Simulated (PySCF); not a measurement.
## Electronic structure of C$_{5}$H$_{8}$O$_{4}$Si (SMILES CO[SiH](C#CC(=O)O)OC) in real space

```yaml
atoms:
  - { symbol: C, position_ang: [-2.5204, -1.7208, 0.6735] }
  - { symbol: O, position_ang: [-2.1131, -0.3912, 0.7571] }
  - { symbol: Si, position_ang: [-1.1433, 0.4047, -0.2491] }
  - { symbol: C, position_ang: [0.5562, -0.3754, -0.3432] }
  - { symbol: C, position_ang: [1.6650, -0.8518, -0.3825] }
  - { symbol: C, position_ang: [2.9585, -1.4805, -0.4432] }
  - { symbol: O, position_ang: [3.1412, -2.6516, -0.6506] }
  - { symbol: O, position_ang: [3.9502, -0.6012, -0.2394] }
  - { symbol: O, position_ang: [-1.0930, 1.8320, 0.4930] }
  - { symbol: C, position_ang: [-0.3230, 2.9387, 0.1430] }
  - { symbol: H, position_ang: [-3.1407, -1.9359, 1.5438] }
  - { symbol: H, position_ang: [-3.1024, -1.8928, -0.2350] }
  - { symbol: H, position_ang: [-1.6593, -2.3931, 0.6655] }
  - { symbol: H, position_ang: [-1.6288, 0.4637, -1.6300] }
  - { symbol: H, position_ang: [4.8078, -1.0526, -0.2815] }
  - { symbol: H, position_ang: [-0.4163, 3.6797, 0.9372] }
  - { symbol: H, position_ang: [-0.6752, 3.3708, -0.7968] }
  - { symbol: H, position_ang: [0.7276, 2.6637, 0.0267] }
```

Geometry: GFN2-xTB.

Theory: PBE0/pcSseg-1, SCF density, gas phase, non-relativistic in PySCF.

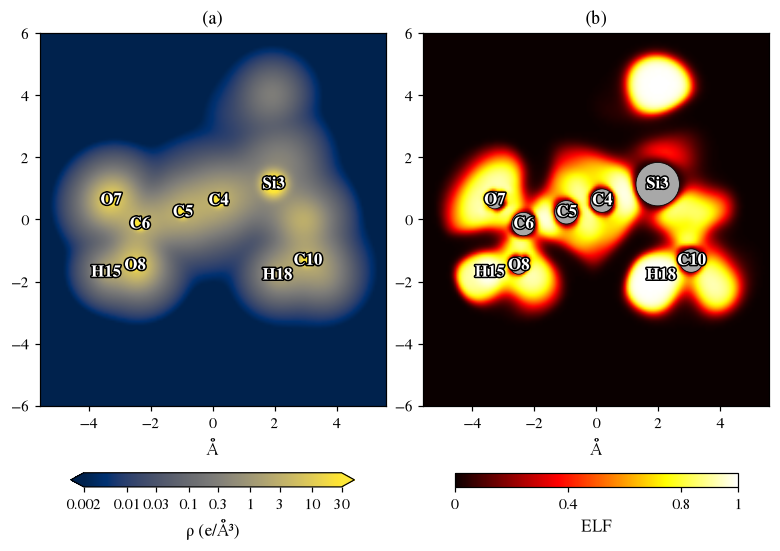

Figure 1. (a) electron density; (b) ELF on the plane of atoms C5, C6 and O7. Grey discs cover the atomic cores in the ELF map.

Describe what can be read from this map.

Answer. The plane passes through Si, C, O and H nuclei. C–O (1.20 Å): ρ at the midpoint is about 3.3 e/Å³; the ELF peaks at about 0.85 between the atoms; a short, multiple covalent bond. C–C (1.21 Å): ρ is about 2.7 e/Å³ halfway; the ELF peaks at about 0.85 between the atoms: a short, multiple covalent bond. C–Si (1.87 Å): ρ at the midpoint is about 0.91 e/Å³; the ELF peaks at about 1 between the atoms (localised, covalent bonding). O–H (0.97 Å): the density is about 3.7 e/Å³ at the midpoint; the ELF climbs to about 1 towards the hydrogen, as it does in any bond to H; an ordinary covalent bond to hydrogen. C–O (1.34 Å): ρ at the midpoint is about 2.5 e/Å³; the ELF peaks at about 0.90 between the atoms (a polar covalent bond). The ELF also peaks beside O8 and O7, away from the bonds: lone-pair regions.

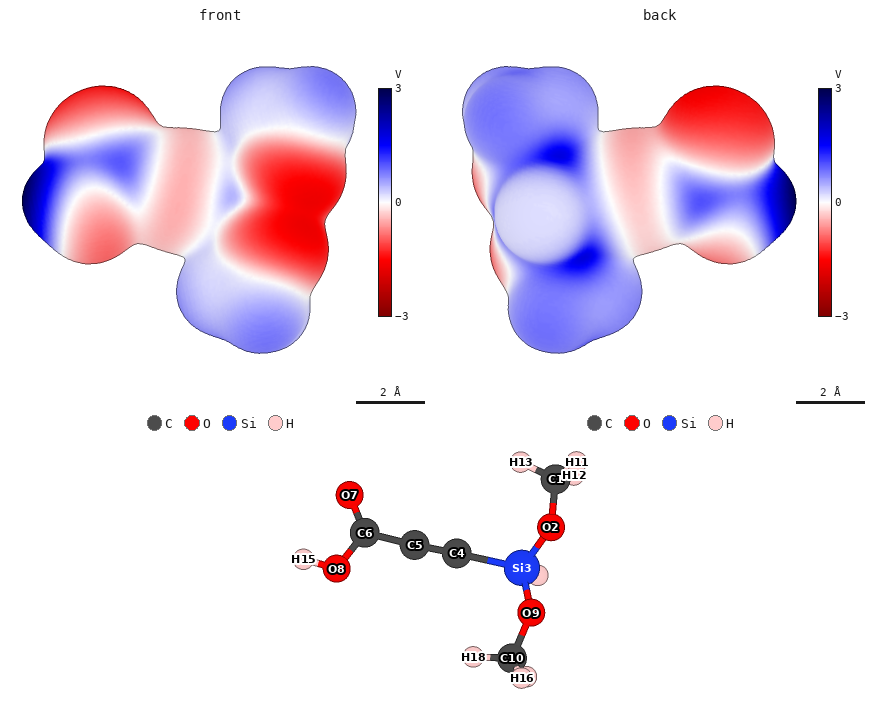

Figure 2. The molecular electrostatic potential painted on the density surface at 0.002 e/bohr³, seen from the front and from behind; red is negative and blue positive. The bare structure is drawn below in the same view.

Describe the electrostatic potential map.

Answer. The most negative region (about −1.6 V) lies over O2 and O9, the most positive (about +2.8 V) over H15.

How polar is the molecule by this calculation?

Answer. Its dipole moment is 1.53 D.

Run time: the PBE0/pcSseg-1 NMR shielding run behind this (18 atoms in its input) took 52 s on one thread of Arm Neoverse V2, with a peak memory of 0.95 GiB. The host was shared, so the time is rough.
